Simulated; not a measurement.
Molecular dynamics of SnH₃ClO (part 1 of 3)

- system: SnH₃ClO
- method: RKS PBE-D4/def2-SVP

It belongs to a series of runs on one base structure; here: dynamics from the start. Figures and captions count atoms from 1; the log counts them from 0 in places.

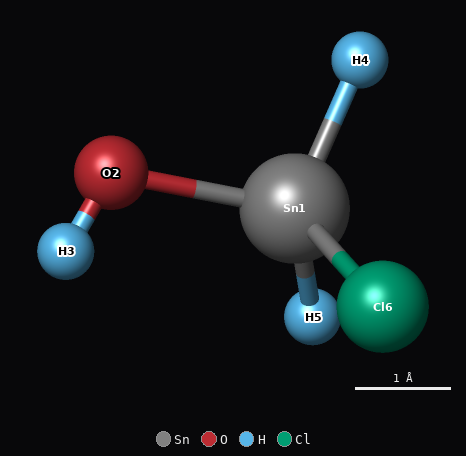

The input geometry (ball-and-stick view, seen at a tilt; atoms are numbered from 1 in the order of the input). Sticks mark near contacts. Bond lengths as drawn: Cl–Sn 2.38 Å, H–O 0.98 Å, H–Sn 1.72 to 1.73 Å and O–Sn 2.00 Å.

### Summary

```csv
quantity,value
outcome,finished
mean temperature over the second half,166 K
trajectory,"100 steps, 50 fs"
ensemble,nvt_nose_hoover
temperature in the input,300.0 K
time step,0.5 fs
potential energy (last step),−20437.8439 eV
mean-field energy (last step),−20437.7304 eV
largest force (length of the vector) (last step),0.690 eV/Å
hardware,"1 thread of Arm Neoverse V2, 24 GiB of memory available, shared host"
wall time,3 min
peak memory,0.12 GiB
```

So short a trajectory is not equilibrated. The temperature stays far from the 300 K of the thermostat over the second half: the run isn't equilibrated.

### The input
```yaml
crystal:
  periodic: [false, false, false]
  atoms:
    - { symbol: Sn, position_ang: [-0.001309, 0.019554, -0.042522] }
    - { symbol: O, position_ang: [0.039389, -0.101455, 1.955338] }
    - { symbol: H, position_ang: [-0.86782, -0.149018, 2.314855] }
    - { symbol: H, position_ang: [1.656067, -0.054422, -0.484598] }
    - { symbol: H, position_ang: [-0.93706, 1.370042, -0.57719] }
    - { symbol: Cl, position_ang: [-1.112567, -1.912901, -0.870083] }
basis:
  gaussian: { orbitals: def2-SVP }
hamiltonian:
  xc: pbe
  dispersion: d4
md:
  timestep: 0.5
  n_steps: 100
  ensemble: nvt_nose_hoover
  temperature: 300.0
  initial_velocities: maxwell_boltzmann
  seed: 745871
```

Launched with:
```bash
dft run input.yaml --threads 1 --pin off --max-ram 2048MiB --backend cpu --events-out ev --progress --plain --runs-dir out
```

### What the program printed
```
Engine: dft, aarch64-unknown-linux-gnu
Functional definition: PBE
  parameter kappa = 0.804
  parameter beta = 0.06672455060314922
  exchange = pbe_x(kappa = kappa, mu = beta*pi^2/3)
  correlation = pbe_c(beta = beta)
803 factors; their error is unknown
mean field evaluation 1: about -20431.3126 eV, gradient 5.9e1 eV
mean field evaluation 2: about -20334.3461 eV, gradient 1.8e2 eV
mean field evaluation 4: about -20437.0796 eV, gradient 1.6e1 eV
mean field evaluation 8: about -20437.8226 eV, gradient 1.9e-1 eV
mean field evaluation 16: about -20437.8003 eV, gradient 7.0e-5 eV
mean field -20437.80027307 eV, -751.0753067966 hartree, gradient 7.0e-5 eV, S^2 0.000000; 0 other end points of the search recorded, 0 dependent functions left out
the calculation of the forces begins
reference -20437.80030960 eV, -751.0753081391 hartree; 25, 25 occupied and 48, 48 virtual orbitals, 803 factors
md step     0: t =     0.00 fs  T =   300.0 K  F+E_penalty+E_count = -20437.91413794 eV  E_kin = 0.155112 eV  conserved = -20437.75902594 eV  (25 SCF iters)
these checks for a lower state are left out or cut short: starts, cluster_reference, orbital_swaps, neighbouring_geometries, increment
803 factors; their error is unknown
mean field -20437.79650229 eV, -751.0751682232 hartree, gradient 5.8e-6 eV, S^2 0.000000; 0 other end points of the search recorded, 0 dependent functions left out
the calculation of the forces begins
reference -20437.79653891 eV, -751.0751695687 hartree; 25, 25 occupied and 48, 48 virtual orbitals, 803 factors
md step     1: t =     0.50 fs  T =   292.8 K  F+E_penalty+E_count = -20437.91031233 eV  E_kin = 0.151411 eV  conserved = -20437.75890103 eV  (26 SCF iters, 3 dispersion substeps)
[... from here on the SCF iterations and repeated set-up lines of each step are left out, up to the last step ...]
md step     2: t =     1.00 fs  T =   274.3 K  F+E_penalty+E_count = -20437.90047894 eV  E_kin = 0.141811 eV  conserved = -20437.75866783 eV  (26 SCF iters, 3 dispersion substeps)
md step     3: t =     1.50 fs  T =   251.0 K  F+E_penalty+E_count = -20437.88817969 eV  E_kin = 0.129754 eV  conserved = -20437.75842696 eV  (27 SCF iters, 3 dispersion substeps)
md step     4: t =     2.00 fs  T =   230.0 K  F+E_penalty+E_count = -20437.87715757 eV  E_kin = 0.118903 eV  conserved = -20437.75825723 eV  (27 SCF iters, 3 dispersion substeps)
md step     5: t =     2.50 fs  T =   216.4 K  F+E_penalty+E_count = -20437.87008228 eV  E_kin = 0.111885 eV  conserved = -20437.75820310 eV  (27 SCF iters, 3 dispersion substeps)
md step     6: t =     3.00 fs  T =   211.9 K  F+E_penalty+E_count = -20437.86781142 eV  E_kin = 0.109547 eV  conserved = -20437.75827488 eV  (27 SCF iters, 3 dispersion substeps)
md step     7: t =     3.50 fs  T =   214.3 K  F+E_penalty+E_count = -20437.86922037 eV  E_kin = 0.110788 eV  conserved = -20437.75844876 eV  (27 SCF iters, 3 dispersion substeps)
md step     8: t =     4.00 fs  T =   218.5 K  F+E_penalty+E_count = -20437.87160593 eV  E_kin = 0.112965 eV  conserved = -20437.75866490 eV  (27 SCF iters, 3 dispersion substeps)
md step     9: t =     4.50 fs  T =   218.3 K  F+E_penalty+E_count = -20437.87167219 eV  E_kin = 0.112874 eV  conserved = -20437.75883120 eV  (27 SCF iters, 3 dispersion substeps)
md step    10: t =     5.00 fs  T =   209.2 K  F+E_penalty+E_count = -20437.86698754 eV  E_kin = 0.108180 eV  conserved = -20437.75885059 eV  (27 SCF iters, 3 dispersion substeps)
md step    11: t =     5.50 fs  T =   191.1 K  F+E_penalty+E_count = -20437.85745346 eV  E_kin = 0.098831 eV  conserved = -20437.75867735 eV  (27 SCF iters, 3 dispersion substeps)
md step    12: t =     6.00 fs  T =   169.4 K  F+E_penalty+E_count = -20437.84590925 eV  E_kin = 0.087598 eV  conserved = -20437.75837848 eV  (27 SCF iters, 3 dispersion substeps)
md step    13: t =     6.50 fs  T =   152.7 K  F+E_penalty+E_count = -20437.83701584 eV  E_kin = 0.078965 eV  conserved = -20437.75813023 eV  (27 SCF iters, 3 dispersion substeps)
md step    14: t =     7.00 fs  T =   148.1 K  F+E_penalty+E_count = -20437.83456761 eV  E_kin = 0.076554 eV  conserved = -20437.75810640 eV  (27 SCF iters, 3 dispersion substeps)
md step    15: t =     7.50 fs  T =   156.1 K  F+E_penalty+E_count = -20437.83891413 eV  E_kin = 0.080688 eV  conserved = -20437.75833516 eV  (27 SCF iters, 3 dispersion substeps)
md step    16: t =     8.00 fs  T =   170.2 K  F+E_penalty+E_count = -20437.84654916 eV  E_kin = 0.088005 eV  conserved = -20437.75867231 eV  (27 SCF iters, 3 dispersion substeps)
md step    17: t =     8.50 fs  T =   180.8 K  F+E_penalty+E_count = -20437.85224388 eV  E_kin = 0.093472 eV  conserved = -20437.75892189 eV  (27 SCF iters, 3 dispersion substeps)
md step    18: t =     9.00 fs  T =   180.3 K  F+E_penalty+E_count = -20437.85200430 eV  E_kin = 0.093206 eV  conserved = -20437.75897342 eV  (26 SCF iters, 3 dispersion substeps)
md step    19: t =     9.50 fs  T =   166.7 K  F+E_penalty+E_count = -20437.84483135 eV  E_kin = 0.086192 eV  conserved = -20437.75883988 eV  (27 SCF iters, 3 dispersion substeps)
md step    20: t =    10.00 fs  T =   143.6 K  F+E_penalty+E_count = -20437.83263056 eV  E_kin = 0.074247 eV  conserved = -20437.75860878 eV  (27 SCF iters, 3 dispersion substeps)
md step    21: t =    10.50 fs  T =   117.6 K  F+E_penalty+E_count = -20437.81891782 eV  E_kin = 0.060787 eV  conserved = -20437.75837906 eV  (27 SCF iters, 3 dispersion substeps)
md step    22: t =    11.00 fs  T =    95.4 K  F+E_penalty+E_count = -20437.80727029 eV  E_kin = 0.049314 eV  conserved = -20437.75822486 eV  (27 SCF iters, 3 dispersion substeps)
md step    23: t =    11.50 fs  T =    81.7 K  F+E_penalty+E_count = -20437.80012128 eV  E_kin = 0.042222 eV  conserved = -20437.75818560 eV  (27 SCF iters, 3 dispersion substeps)
md step    24: t =    12.00 fs  T =    77.6 K  F+E_penalty+E_count = -20437.79809978 eV  E_kin = 0.040137 eV  conserved = -20437.75826741 eV  (27 SCF iters, 3 dispersion substeps)
md step    25: t =    12.50 fs  T =    80.9 K  F+E_penalty+E_count = -20437.79992883 eV  E_kin = 0.041810 eV  conserved = -20437.75844301 eV  (27 SCF iters, 3 dispersion substeps)
md step    26: t =    13.00 fs  T =    86.2 K  F+E_penalty+E_count = -20437.80288632 eV  E_kin = 0.044583 eV  conserved = -20437.75864978 eV  (27 SCF iters, 3 dispersion substeps)
md step    27: t =    13.50 fs  T =    87.8 K  F+E_penalty+E_count = -20437.80383348 eV  E_kin = 0.045409 eV  conserved = -20437.75879489 eV  (27 SCF iters, 3 dispersion substeps)
md step    28: t =    14.00 fs  T =    81.8 K  F+E_penalty+E_count = -20437.80067641 eV  E_kin = 0.042286 eV  conserved = -20437.75878610 eV  (27 SCF iters, 3 dispersion substeps)
md step    29: t =    14.50 fs  T =    68.8 K  F+E_penalty+E_count = -20437.79375076 eV  E_kin = 0.035580 eV  conserved = -20437.75859077 eV  (27 SCF iters, 3 dispersion substeps)
md step    30: t =    15.00 fs  T =    54.9 K  F+E_penalty+E_count = -20437.78622092 eV  E_kin = 0.028369 eV  conserved = -20437.75829326 eV  (27 SCF iters, 3 dispersion substeps)
md step    31: t =    15.50 fs  T =    48.5 K  F+E_penalty+E_count = -20437.78270788 eV  E_kin = 0.025090 eV  conserved = -20437.75807754 eV  (27 SCF iters, 3 dispersion substeps)
md step    32: t =    16.00 fs  T =    55.8 K  F+E_penalty+E_count = -20437.78649797 eV  E_kin = 0.028874 eV  conserved = -20437.75810351 eV  (27 SCF iters, 3 dispersion substeps)
md step    33: t =    16.50 fs  T =    76.0 K  F+E_penalty+E_count = -20437.79717710 eV  E_kin = 0.039313 eV  conserved = -20437.75837091 eV  (27 SCF iters)
md step    34: t =    17.00 fs  T =   101.5 K  F+E_penalty+E_count = -20437.81063562 eV  E_kin = 0.052464 eV  conserved = -20437.75871622 eV  (27 SCF iters)
md step    35: t =    17.50 fs  T =   122.1 K  F+E_penalty+E_count = -20437.82149067 eV  E_kin = 0.063138 eV  conserved = -20437.75894642 eV  (26 SCF iters)
md step    36: t =    18.00 fs  T =   130.9 K  F+E_penalty+E_count = -20437.82601288 eV  E_kin = 0.067697 eV  conserved = -20437.75896793 eV  (26 SCF iters)
md step    37: t =    18.50 fs  T =   126.8 K  F+E_penalty+E_count = -20437.82364279 eV  E_kin = 0.065546 eV  conserved = -20437.75880950 eV  (27 SCF iters)
md step    38: t =    19.00 fs  T =   113.9 K  F+E_penalty+E_count = -20437.81665991 eV  E_kin = 0.058866 eV  conserved = -20437.75856588 eV  (26 SCF iters)
md step    39: t =    19.50 fs  T =    99.1 K  F+E_penalty+E_count = -20437.80876456 eV  E_kin = 0.051252 eV  conserved = -20437.75833733 eV  (27 SCF iters)
md step    40: t =    20.00 fs  T =    89.3 K  F+E_penalty+E_count = -20437.80350617 eV  E_kin = 0.046185 eV  conserved = -20437.75819544 eV  (27 SCF iters)
md step    41: t =    20.50 fs  T =    88.7 K  F+E_penalty+E_count = -20437.80311199 eV  E_kin = 0.045858 eV  conserved = -20437.75817649 eV  (27 SCF iters)
md step    42: t =    21.00 fs  T =    97.8 K  F+E_penalty+E_count = -20437.80788140 eV  E_kin = 0.050574 eV  conserved = -20437.75828204 eV  (27 SCF iters)
md step    43: t =    21.50 fs  T =   113.6 K  F+E_penalty+E_count = -20437.81615776 eV  E_kin = 0.058715 eV  conserved = -20437.75847912 eV  (27 SCF iters)
md step    44: t =    22.00 fs  T =   130.1 K  F+E_penalty+E_count = -20437.82488030 eV  E_kin = 0.067290 eV  conserved = -20437.75869874 eV  (27 SCF iters)
md step    45: t =    22.50 fs  T =   141.3 K  F+E_penalty+E_count = -20437.83070872 eV  E_kin = 0.073056 eV  conserved = -20437.75884367 eV  (27 SCF iters)
md step    46: t =    23.00 fs  T =   143.1 K  F+E_penalty+E_count = -20437.83154674 eV  E_kin = 0.074004 eV  conserved = -20437.75882266 eV  (27 SCF iters)
md step    47: t =    23.50 fs  T =   136.7 K  F+E_penalty+E_count = -20437.82790243 eV  E_kin = 0.070660 eV  conserved = -20437.75861205 eV  (27 SCF iters)
md step    48: t =    24.00 fs  T =   128.2 K  F+E_penalty+E_count = -20437.82315366 eV  E_kin = 0.066302 eV  conserved = -20437.75830786 eV  (27 SCF iters)
md step    49: t =    24.50 fs  T =   126.6 K  F+E_penalty+E_count = -20437.82200735 eV  E_kin = 0.065450 eV  conserved = -20437.75809857 eV  (27 SCF iters)
md step    50: t =    25.00 fs  T =   137.6 K  F+E_penalty+E_count = -20437.82765079 eV  E_kin = 0.071147 eV  conserved = -20437.75813488 eV  (27 SCF iters)
md step    51: t =    25.50 fs  T =   160.2 K  F+E_penalty+E_count = -20437.83951840 eV  E_kin = 0.082851 eV  conserved = -20437.75840290 eV  (27 SCF iters)
md step    52: t =    26.00 fs  T =   186.9 K  F+E_penalty+E_count = -20437.85349448 eV  E_kin = 0.096619 eV  conserved = -20437.75873478 eV  (27 SCF iters)
md step    53: t =    26.50 fs  T =   207.8 K  F+E_penalty+E_count = -20437.86439880 eV  E_kin = 0.107455 eV  conserved = -20437.75894594 eV  (27 SCF iters)
md step    54: t =    27.00 fs  T =   216.6 K  F+E_penalty+E_count = -20437.86879138 eV  E_kin = 0.111994 eV  conserved = -20437.75895499 eV  (27 SCF iters)
md step    55: t =    27.50 fs  T =   212.4 K  F+E_penalty+E_count = -20437.86631002 eV  E_kin = 0.109830 eV  conserved = -20437.75879642 eV  (27 SCF iters)
md step    56: t =    28.00 fs  T =   199.5 K  F+E_penalty+E_count = -20437.85924424 eV  E_kin = 0.103150 eV  conserved = -20437.75856393 eV  (27 SCF iters)
md step    57: t =    28.50 fs  T =   184.5 K  F+E_penalty+E_count = -20437.85113303 eV  E_kin = 0.095397 eV  conserved = -20437.75835166 eV  (27 SCF iters)
md step    58: t =    29.00 fs  T =   173.7 K  F+E_penalty+E_count = -20437.84527976 eV  E_kin = 0.089808 eV  conserved = -20437.75822503 eV  (27 SCF iters)
md step    59: t =    29.50 fs  T =   170.9 K  F+E_penalty+E_count = -20437.84367652 eV  E_kin = 0.088349 eV  conserved = -20437.75821549 eV  (27 SCF iters)
md step    60: t =    30.00 fs  T =   176.3 K  F+E_penalty+E_count = -20437.84647165 eV  E_kin = 0.091175 eV  conserved = -20437.75832267 eV  (27 SCF iters)
md step    61: t =    30.50 fs  T =   186.9 K  F+E_penalty+E_count = -20437.85197756 eV  E_kin = 0.096636 eV  conserved = -20437.75851350 eV  (27 SCF iters)
md step    62: t =    31.00 fs  T =   197.0 K  F+E_penalty+E_count = -20437.85722510 eV  E_kin = 0.101833 eV  conserved = -20437.75872061 eV  (26 SCF iters)
md step    63: t =    31.50 fs  T =   200.6 K  F+E_penalty+E_count = -20437.85906346 eV  E_kin = 0.103706 eV  conserved = -20437.75884987 eV  (27 SCF iters)
md step    64: t =    32.00 fs  T =   194.3 K  F+E_penalty+E_count = -20437.85563790 eV  E_kin = 0.100482 eV  conserved = -20437.75881390 eV  (27 SCF iters)
md step    65: t =    32.50 fs  T =   179.7 K  F+E_penalty+E_count = -20437.84769010 eV  E_kin = 0.092913 eV  conserved = -20437.75859312 eV  (27 SCF iters)
md step    66: t =    33.00 fs  T =   163.3 K  F+E_penalty+E_count = -20437.83875783 eV  E_kin = 0.084434 eV  conserved = -20437.75828710 eV  (27 SCF iters)
md step    67: t =    33.50 fs  T =   153.9 K  F+E_penalty+E_count = -20437.83358146 eV  E_kin = 0.079598 eV  conserved = -20437.75808466 eV  (27 SCF iters)
md step    68: t =    34.00 fs  T =   157.4 K  F+E_penalty+E_count = -20437.83525057 eV  E_kin = 0.081357 eV  conserved = -20437.75813260 eV  (27 SCF iters)
md step    69: t =    34.50 fs  T =   172.1 K  F+E_penalty+E_count = -20437.84303071 eV  E_kin = 0.089008 eV  conserved = -20437.75841004 eV  (27 SCF iters)
md step    70: t =    35.00 fs  T =   190.5 K  F+E_penalty+E_count = -20437.85266746 eV  E_kin = 0.098476 eV  conserved = -20437.75874362 eV  (27 SCF iters)
md step    71: t =    35.50 fs  T =   202.6 K  F+E_penalty+E_count = -20437.85895481 eV  E_kin = 0.104741 eV  conserved = -20437.75894746 eV  (26 SCF iters)
md step    72: t =    36.00 fs  T =   202.2 K  F+E_penalty+E_count = -20437.85856493 eV  E_kin = 0.104545 eV  conserved = -20437.75894197 eV  (27 SCF iters)
md step    73: t =    36.50 fs  T =   189.0 K  F+E_penalty+E_count = -20437.85135909 eV  E_kin = 0.097700 eV  conserved = -20437.75876545 eV  (27 SCF iters)
md step    74: t =    37.00 fs  T =   167.6 K  F+E_penalty+E_count = -20437.83990667 eV  E_kin = 0.086668 eV  conserved = -20437.75851522 eV  (27 SCF iters)
md step    75: t =    37.50 fs  T =   145.4 K  F+E_penalty+E_count = -20437.82802381 eV  E_kin = 0.075162 eV  conserved = -20437.75828902 eV  (27 SCF iters)
md step    76: t =    38.00 fs  T =   128.9 K  F+E_penalty+E_count = -20437.81923221 eV  E_kin = 0.066639 eV  conserved = -20437.75815523 eV  (27 SCF iters)
md step    77: t =    38.50 fs  T =   122.2 K  F+E_penalty+E_count = -20437.81563881 eV  E_kin = 0.063179 eV  conserved = -20437.75814702 eV  (27 SCF iters)
md step    78: t =    39.00 fs  T =   125.6 K  F+E_penalty+E_count = -20437.81737746 eV  E_kin = 0.064926 eV  conserved = -20437.75826375 eV  (27 SCF iters)
md step    79: t =    39.50 fs  T =   135.6 K  F+E_penalty+E_count = -20437.82261937 eV  E_kin = 0.070097 eV  conserved = -20437.75847011 eV  (26 SCF iters)
md step    80: t =    40.00 fs  T =   146.1 K  F+E_penalty+E_count = -20437.82816381 eV  E_kin = 0.075564 eV  conserved = -20437.75869425 eV  (27 SCF iters)
md step    81: t =    40.50 fs  T =   150.9 K  F+E_penalty+E_count = -20437.83060826 eV  E_kin = 0.078025 eV  conserved = -20437.75883607 eV  (27 SCF iters)
md step    82: t =    41.00 fs  T =   146.1 K  F+E_penalty+E_count = -20437.82791546 eV  E_kin = 0.075525 eV  conserved = -20437.75880324 eV  (27 SCF iters)
md step    83: t =    41.50 fs  T =   133.0 K  F+E_penalty+E_count = -20437.82078553 eV  E_kin = 0.068775 eV  conserved = -20437.75857564 eV  (27 SCF iters)
md step    84: t =    42.00 fs  T =   118.6 K  F+E_penalty+E_count = -20437.81286070 eV  E_kin = 0.061307 eV  conserved = -20437.75825859 eV  (27 SCF iters)
md step    85: t =    42.50 fs  T =   111.9 K  F+E_penalty+E_count = -20437.80904653 eV  E_kin = 0.057831 eV  conserved = -20437.75804928 eV  (27 SCF iters)
md step    86: t =    43.00 fs  T =   118.8 K  F+E_penalty+E_count = -20437.81253450 eV  E_kin = 0.061402 eV  conserved = -20437.75809892 eV  (27 SCF iters)
md step    87: t =    43.50 fs  T =   137.9 K  F+E_penalty+E_count = -20437.82256703 eV  E_kin = 0.071300 eV  conserved = -20437.75838239 eV  (27 SCF iters)
md step    88: t =    44.00 fs  T =   161.2 K  F+E_penalty+E_count = -20437.83479511 eV  E_kin = 0.083367 eV  conserved = -20437.75871998 eV  (27 SCF iters)
md step    89: t =    44.50 fs  T =   178.9 K  F+E_penalty+E_count = -20437.84394158 eV  E_kin = 0.092512 eV  conserved = -20437.75892367 eV  (27 SCF iters)
md step    90: t =    45.00 fs  T =   184.6 K  F+E_penalty+E_count = -20437.84666892 eV  E_kin = 0.095466 eV  conserved = -20437.75891672 eV  (27 SCF iters)
md step    91: t =    45.50 fs  T =   178.0 K  F+E_penalty+E_count = -20437.84285114 eV  E_kin = 0.092044 eV  conserved = -20437.75874187 eV  (27 SCF iters)
md step    92: t =    46.00 fs  T =   163.8 K  F+E_penalty+E_count = -20437.83502921 eV  E_kin = 0.084676 eV  conserved = -20437.75849847 eV  (27 SCF iters)
md step    93: t =    46.50 fs  T =   148.9 K  F+E_penalty+E_count = -20437.82691639 eV  E_kin = 0.076972 eV  conserved = -20437.75828356 eV  (27 SCF iters)
md step    94: t =    47.00 fs  T =   139.7 K  F+E_penalty+E_count = -20437.82186587 eV  E_kin = 0.072224 eV  conserved = -20437.75816285 eV  (27 SCF iters)
md step    95: t =    47.50 fs  T =   139.9 K  F+E_penalty+E_count = -20437.82178572 eV  E_kin = 0.072318 eV  conserved = -20437.75816687 eV  (27 SCF iters)
md step    96: t =    48.00 fs  T =   149.3 K  F+E_penalty+E_count = -20437.82662031 eV  E_kin = 0.077214 eV  conserved = -20437.75829278 eV  (25 SCF iters)
md step    97: t =    48.50 fs  T =   164.4 K  F+E_penalty+E_count = -20437.83439596 eV  E_kin = 0.084984 eV  conserved = -20437.75850348 eV  (25 SCF iters, 3 dispersion substeps)
md step    98: t =    49.00 fs  T =   178.8 K  F+E_penalty+E_count = -20437.84184464 eV  E_kin = 0.092438 eV  conserved = -20437.75872495 eV  (25 SCF iters, 3 dispersion substeps)
md step    99: t =    49.50 fs  T =   186.3 K  F+E_penalty+E_count = -20437.84561111 eV  E_kin = 0.096319 eV  conserved = -20437.75885501 eV  (26 SCF iters, 3 dispersion substeps)
these checks for a lower state are left out or cut short: starts, cluster_reference, orbital_swaps, neighbouring_geometries, increment
803 factors; their error is unknown
mean field evaluation 800: about -20437.7303 eV, gradient 1.1e-5 eV
mean field -20437.73034185 eV, -751.0727368718 hartree, gradient 9.0e-5 eV, S^2 0.000000; 0 other end points of the search recorded, 0 dependent functions left out
the calculation of the forces begins
reference -20437.73037843 eV, -751.0727382162 hartree; 25, 25 occupied and 48, 48 virtual orbitals, 803 factors
803 factors; their error is unknown
mean field -20437.73034185 eV, -751.0727368718 hartree, gradient 9.0e-5 eV, S^2 0.000000; 1 other end points of the search recorded, 0 dependent functions left out
the calculation of the forces begins
reference -20437.73037843 eV, -751.0727382162 hartree; 25, 25 occupied and 48, 48 virtual orbitals, 803 factors
md step   100: t =    50.00 fs  T =   183.5 K  F+E_penalty+E_count = -20437.84384907 eV  E_kin = 0.094858 eV  conserved = -20437.75880254 eV  (26 SCF iters, 3 dispersion substeps)
```
